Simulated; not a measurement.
## W4HO8: single-point calculation (part 1 of 2)

W4HO8 (slab, 13 atoms in the cell), computed with DFT PBE+D3(BJ), scalar-relativistic, plane waves, PAW, spin-polarised.

It belongs to a series of runs on one base structure; here: H at a top W site. Figures and captions count atoms from 1; the log counts them from 0 in places.

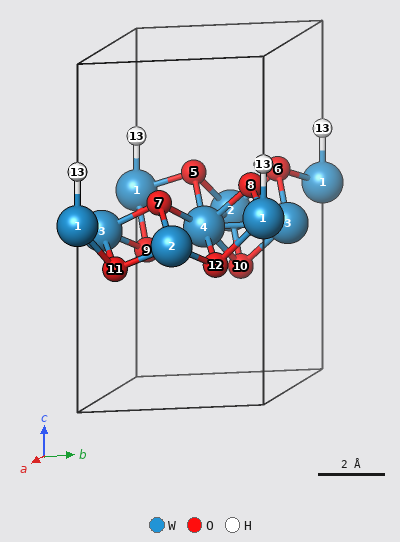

Figure 1. The structure (ball-and-stick view of the cell of the calculation, with the vacuum cut short, seen slightly off an axis; atoms are numbered from 1 in the order of the input). An atom can appear more than once, as a periodic image.

**Input**
```yaml
crystal:
  lattice:
    - [5.7848400805, 0.0, 0.0]
    - [-2.8924200403, 5.0098184666, 0.0]
    - [0.0, 0.0, 23.143577332]
  atoms:
    - { symbol: W, position: [0.0, 0.0, 0.5070208411], spin: -0.17 }
    - { symbol: W, position: [0.0341126915, 0.5170563457, 0.4760708464] }
    - { symbol: W, position: [0.4829436543, -0.0341126915, 0.4760708464] }
    - { symbol: W, position: [0.4829436542, 0.5170563458, 0.4760708464] }
    - { symbol: O, position: [0.1827292629, 0.3654585258, 0.5359435252] }
    - { symbol: O, position: [0.1827292629, 0.8172707371, 0.5359435252] }
    - { symbol: O, position: [0.6666666667, 0.3333333333, 0.5185149923] }
    - { symbol: O, position: [0.6345414742, 0.8172707371, 0.5359435252] }
    - { symbol: O, position: [0.3061383579, 0.153069179, 0.4401750485] }
    - { symbol: O, position: [0.3333333333, 0.6666666667, 0.4144112225] }
    - { symbol: O, position: [0.846930821, 0.153069179, 0.4401750485] }
    - { symbol: O, position: [0.846930821, 0.6938616421, 0.4401750485] }
    - { symbol: H, position: [0.0, 0.0, 0.5795534819] }
basis:
  ecutwfc: 600.0
  fft_grid_basis: typed
kpoints:
  mp_grid: { grid: [12, 12, 1] }
hamiltonian:
  xc: pbe
  dispersion: d3bj
  pseudopotentials: { kind: paw }
scf:
  occupations: { method: gaussian, width: 0.05 }
output:
  forces: true
  eigenvalues: true
  populations: true
  band_densities:
    - { e_range: [-2.0, -1.0] }
    - { e_range: [-1.0, -0.5] }
    - { e_range: [-0.5, -0.25] }
    - { e_range: [-0.25, 0.0] }
    - { e_range: [0.0, 0.25] }
    - { e_range: [0.25, 0.5] }
    - { e_range: [0.5, 1.0] }
    - { e_range: [1.0, 1.5] }
  band_residual_tolerance: 1.0e-05
  write_potential: true
  elf: true
  write_density: true
  volumetric_format: npy
efield:
  axis: 3
  dipole_correction: true
  ramp_width: 0.04
magnetization:
  spin_polarized: true
checkpoint:
  read: start.run
  write: ck
  compress: false
  write_wavefunctions: false
  write_every: 100000
```

Launch command:
```bash
dft run input.yaml --threads 4 --pin off --max-ram 8847MiB --backend cpu --events-out ev --progress --plain --runs-dir out
```

**What the program printed**
```
Warning: checkpoint.read: spin seed differs: saved 873d8b6c9f01…, current b03c48b05985…; the loaded state replaces the seed-built initial guess (but the starting_ns of a DFT+U solve that opens without the state's occupation matrices), so the run may converge into the producing seed's basin, or, where the symmetry group that follows from this deck's starting moments and starting_ns does not hold the saved magnetisation, lose that magnetisation at its first build. Where atoms have moved since the state was saved, this difference can also decide whether moments are moved with them. A self-consistent run of this deck without the state starts from its starting moments and, under a DFT+U term, its starting_ns
Engine: dft, aarch64-unknown-linux-gnu
Pseudopotentials: kind: paw
Pseudopotential: W, paw, valence charge 14, recommended cutoff 420 eV (normal), W.paw
Pseudopotential: O, paw, valence charge 6, recommended cutoff 420 eV (normal), O.paw
Pseudopotential: H, paw, valence charge 1, recommended cutoff 420 eV (normal), H.paw
Functional definition: PBE
  parameter kappa = 0.804
  parameter beta = 0.06672455060314922
  exchange = pbe_x(kappa = kappa, mu = beta*pi^2/3)
  correlation = pbe_c(beta = beta)
Crystal: 13 atoms, lattice volume = 670.724 Å³
Basis set: ecut = 600 eV, 22491 PW (Γ), exchange–correlation on 96×96×384 points (8 copies of the dense FFT grid, shifted against one another)
Bands: 66, of which v1, the nominal top of the filled ones, is band 53 counted from 1 (52 counted from 0)
Symmetry: 6 space group operations
k-points: 19 of 144 (time reversal used)
Non-local potential: W, projectors of the file, l = 0: 3, l = 1: 2, l = 2: 2, l = 3: 1
Non-local potential: O, projectors of the file, l = 0: 2, l = 1: 2, l = 2: 1
Non-local potential: H, projectors of the file, l = 0: 2, l = 1: 1
PAW form: soft (Blöchl's): semilocal exchange-correlation on the pseudo side does not see the compensation charge
PAW one-centre angular grid: W, 590 points (default); XC on 64 Gauss nodes
PAW one-centre angular grid: O, 110 points (default); XC on 64 Gauss nodes
PAW one-centre angular grid: H, 110 points (default); XC on 64 Gauss nodes
Initial density: read from a saved state, or passed on in memory by an earlier SCF of this step, an earlier step, the calling program or the single point that the run made first
Stability of the state it starts from, as read at its close in the collinear treatment: not read, because the mixer in use, unlike msr1, does not test its closes by its own steps (another_mixer); its run was given moments
Starting moments: Σ|m| = 0.17 μB on 1 of 13 sites; this step starts from the density that it was given
Initial wavefunctions: pseudopotential atomic-orbital guess
Functional: x = pbe(κ = 0.804, μ = 0.2195149727645171), c = pbe(β = 0.06672455060314922)
iter 1 solved again at ethr=3.79e-7 eV; its pass at ethr=3.10e-3 eV (dr2=3.98e-4 eV) is discarded
SCF iter   1: F=—  HF=-46094.656300 eV  |F-HF|=—  |Δ(HF+E_count)|=         —  Δρ=5.33e-5 (↑4.43e-6 ↓5.33e-5)  dr2=1.55e-5  dr2_m=4.76e-6  M=-1.000 μB ∫|m|=1.021 μB  β_m=1.20  ethr=3.79e-7  p=0.058 e·Å  D=1.56e-2 V/Å  ΔV_dip=-0.36 eV  dr2_dipole=8.61e-8  V_vac-E_F(+/−)=5.67/6.03 eV  ⟨swp⟩=4.9  Hψ=20946  notcnv=0
efield: sawtooth ramp at fractional position 0.9800 (handed on by an earlier solve), width 0.0400; the density the first Hamiltonian is built on has a dipole p = 0.058 e·Å; the dipole correction subtracts the counter field D = 1.56e-2 V/Å, which shifts the + side's vacuum level by -0.36 eV against the − side's; the planar-averaged density in the ramp window peaks in size at 1.0e-6 e/Å³
preconditioner: auto → LDOS  [metal: Δε(μ)=0.008 eV  Ē_g=11.211 eV  σ=0.050 eV  W_gap=0.09  n_scr=80 (ndim 8)  ℏωp=12.3 eV  f_vac=0.770  D(μ)=4.33/eV (n_scr^D=6)]
spin=Collinear: LDOS preconditioning applied to the charge; magnetization (m = ρ↑ − ρ↓) channel mixes plain (no charge-response kernel on spin).
SCF iter   2: F=—  HF=-46094.656617 eV  |F-HF|=—  |Δ(HF+E_count)|=   3.17e-4  Δρ=1.88e-5 (↑1.48e-5 ↓1.88e-5)  dr2=6.13e-6  dr2_m=7.44e-8  M=-1.000 μB ∫|m|=1.021 μB  β_m=0.35  ethr=1.47e-8  p=0.058 e·Å  D=1.56e-2 V/Å  ΔV_dip=-0.36 eV  dr2_dipole=4.37e-8  V_vac-E_F(+/−)=5.67/6.03 eV  ⟨swp⟩=3.1  Hψ=4919  notcnv=0
density mixer auto → msr1: a metal under ldos (density of states about μ 0.80 of a free-electron gas's, 80 screened modes)
SCF iter   3: F=—  HF=-46094.656616 eV  |F-HF|=—  |Δ(HF+E_count)|=   1.29e-6  Δρ=1.50e-5 (↑1.50e-5 ↓5.22e-6)  dr2=1.87e-6  dr2_m=2.96e-7  M=-1.000 μB ∫|m|=1.021 μB  β_m=0.66  ethr=5.84e-9  p=0.058 e·Å  D=1.56e-2 V/Å  ΔV_dip=-0.36 eV  dr2_dipole=1.05e-8  V_vac-E_F(+/−)=5.67/6.03 eV  ⟨swp⟩=1.9  Hψ=3626  notcnv=0
SCF iter   4: F=—  HF=-46094.656617 eV  |F-HF|=—  |Δ(HF+E_count)|=   1.18e-6  Δρ=2.58e-6 (↑2.58e-6 ↓2.07e-6)  dr2=1.53e-7  dr2_m=2.73e-9  M=-1.000 μB ∫|m|=1.021 μB  β_m=0.62  ethr=1.78e-9  p=0.058 e·Å  D=1.56e-2 V/Å  ΔV_dip=-0.36 eV  dr2_dipole=1.73e-9  V_vac-E_F(+/−)=5.67/6.03 eV  ⟨swp⟩=2.4  Hψ=4402  notcnv=0
SCF iter   5: F=—  HF=-46094.656617 eV  |F-HF|=—  |Δ(HF+E_count)|=   1.11e-7  Δρ=1.24e-6 (↑1.24e-6 ↓1.01e-6)  dr2=4.07e-8  dr2_m=1.40e-9  M=-1.000 μB ∫|m|=1.021 μB  β_m=0.81  ethr=9.52e-11  p=0.058 e·Å  D=1.56e-2 V/Å  ΔV_dip=-0.36 eV  dr2_dipole=3.35e-10  V_vac-E_F(+/−)=5.67/6.03 eV  ⟨swp⟩=26.3  Hψ=25057  notcnv=0
SCF iter   6: F=-46094.656617 eV  HF=-46094.656617 eV  |F-HF|=6.21e-9  |Δ(HF+E_count)|=   4.83e-8  Δρ=4.29e-7 (↑4.29e-7 ↓3.48e-7)  dr2=3.52e-9  dr2_m=1.53e-10  M=-1.000 μB ∫|m|=1.021 μB  ethr=3.88e-11  p=0.058 e·Å  D=1.56e-2 V/Å  ΔV_dip=-0.36 eV  dr2_dipole=7.10e-11  V_vac-E_F(+/−)=5.67/6.03 eV  ⟨swp⟩=16.3  Hψ=20571  notcnv=0
SCF 1 converged in 6 iterations: F = -46094.656617 eV  dr2 = 3.52e-9
  greatest PAW one-centre occupation: 1.000 electrons in one spin orbital (limit 2), on the W atom at site 0 (counted from 0), in its partial waves of l = 0
WARN: The output density's exchange-correlation potential varies sharply where the density is thin. Do not read a vacuum level from v_tot or v_xc, or from such a field of the output density. On a cell that repeats whose density bears no net charge and no dipole along the vacuum's axis use v_es (v_loc + v_h of the components); under efield.dipole_correction with no amplitude use v_es + v_field, which holds any external_charges[].barrier, or the levels of the report's work_function block, which leave it out; under a non-zero efield.amplitude the vacuum is tilted and has no level; on a cell that repeats and bears such a dipole with no correction it is tilted too, and efield.dipole_correction with no amplitude gives each side of its ramp a level where efield: is served; in a cell that repeats whose density bears a net charge (total_charge, or a fill off its count) it is curved and has none; of a slab under crystal.periodic whose density bears no net charge use v_es, which has a level on each side, short of where the two are joined; of another it falls or rises all the way out and has none; of a slab beside external_charges read slab_vacuum_level instead, which it has where they leave it neutral. The grid or the basis barely resolves most such structure, and the values can differ between equally converged runs; as a rule a tighter scf.convergence.dr2_threshold does not remove it. Where the density itself ripples (under the LDA too) a higher basis.ecutwfc lessens it. The files hold the spikes' plane waves up to the density's cutoff. Files: v_tot_of_output_density and the like, and their columns of v_z.tsv (output.write_potential); v_xc_of_output_density and the like, and their columns of v_comp_z.tsv (output.write_potential_components). Measured: with its Gaussian average of σ = 0.25 Å subtracted twice, the exchange-correlation potential is over 0.1 eV at 92 of the grid points where the equally averaged density (valence and model cores) is under 1e-3 e/Å³, and 0.229 eV at the most among them, at an averaged density of 7.7e-10 e/Å³. The input density's (outcome.potential() and, of a run that writes arrays, v_tot and v_xc) is over 0.1 eV, so measured, at 38 points of its own thin density, 0.183 eV at the most. See output.write_potential in the manual, Limitations
SCF converged after 6 iterations
Magnetization: -0.9999 μB (52.0000 up, 53.0000 down)
Absolute magnetization: 1.0219 μB (∫|ρ↑−ρ↓|, with the PAW one-centre terms)
Spin contamination: 0.0063 ħ² per cell (⟨S²⟩ above its minimum at these occupations)
Per-site moments (μB) at R_I (Å): [(-0.1546320139444378, 0.6924492223477035), (-0.05969416226180247, 0.8266736358779837), (-0.05969416226180253, 0.8266736358779835), (-0.0596941622618025, 0.8266736358779837), (-0.030041695432193396, 0.8041302995488745), (-0.030041695432193455, 0.8041302995488743), (-0.01121014420379453, 0.8606944520434164), (-0.030041695432193448, 0.8041302995488746), (-0.011788511785635813, 0.8266736358779835), (-0.015444521332405677, 0.853737736931972), (-0.011788511785635862, 0.8266736358779837), (-0.01178851178563575, 0.8266736358779837), (0.0015089288107677011, 0.6924492223477035)]
Free energy (F): -46094.656617 eV
Harris-Foulkes:  -46094.656617 eV  (|F-HF|=6.21e-9)
Internal energy: -46094.651208 eV  (E = F + TS)
E sigma→0 (E₀):  -46094.653913 eV
Entropy (-TS):   -0.005409 eV (-0.416 meV/atom)
Fermi energy:    -1.886957 eV
Dipole field:    D = 0.015649 V/Å  (p = 0.058004 e·Å, saw-weighted, corrected)
Work function:   Φ+ = 5.6685 eV   Φ− = 6.0307 eV
Levels:          The Fermi level and band energies are counted from a zero that moves with the ramp; work functions are not
--- Per-component energies (eV) ---
  E_band       = -2356.910199
  E_kinetic    = 3223.603483
  E_local      = -103077.368567  (includes V_loc(G=0)·N_el)
  E_nonlocal   = 386.032761
  E_hartree    = 49806.533317
  E_xc         = -1666.066509
  E_vxc        = -1718.585923  (∫ρ·V_xc dr)
  E_paw        = -35513.496166  (= ΣΔE_a)
  E_vpaw       = -784.268001  (= ΣTr[D̂ρ^β])
  E_aug_tail   = 0.004684  (compensation charges beyond the density's cutoff)
  E_efield     = 0.000454  (sawtooth field / dipole correction)
  E_vefield    = 0.601915  (∫n·V_field dr)
  E_ewald      = 40747.919862
  E_disp       = -1.814527  (pairwise vdW)
  E_smearing   = -0.005409  (= −TS)
  E_closure    = -0.000000  (closes the sum)
  Σ components = -46094.656617   (vs F -46094.656617, Δ=0.00e0)
```

The run behind this (13 atoms in its input) took 2.2 min on 4 threads of Arm Neoverse V2, with a peak memory of 3.2 GiB. The host was shared, so the time is rough. The program was a development build.
